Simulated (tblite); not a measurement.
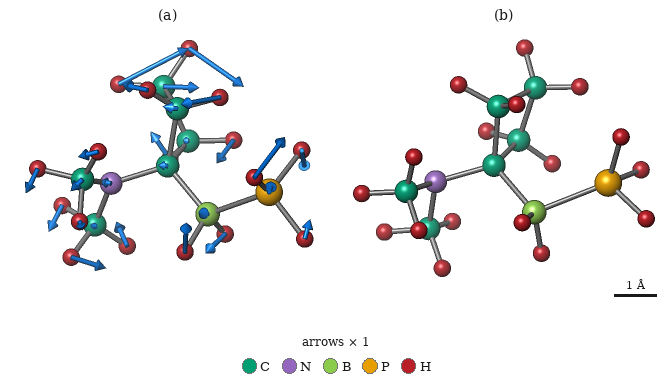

The structure of C₆H₁₇BNP before (left) and after (right) a relaxation, at one scale. The blue arrows give the displacements, at their true length.

The picture is a ball-and-stick view, seen from a free direction.

The calculation used GFN2-xTB geometry optimisation, gas phase (tblite). 

Summarise the run.

Answer. The energy falls by 165.4 kJ/mol in 182 geometry steps. The atom that moves furthest after the best rigid fit is an H atom (1.90 Å). By element the largest moves are H 1.90 Å, C 0.94 Å, P 0.55 Å, B 0.42 Å, N 0.31 Å. Some distances before and after: B–C 1.564 → 1.646 Å, C–C 1.500 → 1.550 Å, C–N 1.397 → 1.446 Å, B–P 1.868 → 1.913 Å. Among the angles between lasting bonds that change: H–P–H 110.5° → 97.9°, B–P–H 112.5° → 123.1°, H–P–H 105.9° → 96.2°. Among other motions, torsion angles change about C–C by about 50°, C–C by about 50°, C–C by about 45°.

Cost: the GFN2-xTB geometry optimisation behind this (26 atoms in its input) needed 10 s on one thread of Intel Xeon at 2.5 GHz, with a peak memory of 0.18 GiB. The host was shared, so the time is rough.
